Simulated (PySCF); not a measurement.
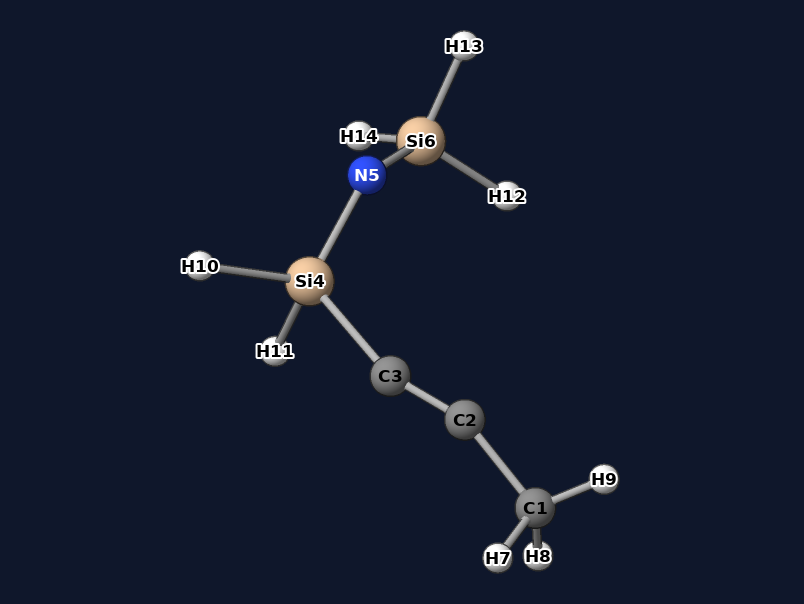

The questions are on isotropic NMR shieldings of the Si atoms. Charge −1, singlet. Geometry: a frame of a GFN2-xTB molecular-dynamics simulation, not a minimum. Properties computed with GIAO PBE0/pcSseg-1 NMR shielding, non-relativistic, gas phase (PySCF 2.14.0).

Give the isotropic NMR shieldings of the Si atoms atom by atom.

| atom | σ (ppm) |
| --- | --- |
| Si4 | 434.5 |
| Si6 | 440.0 |

The PBE0/pcSseg-1 NMR shielding run behind this (14 atoms in its input) took 43 s of wall time on one thread (processor not recorded).
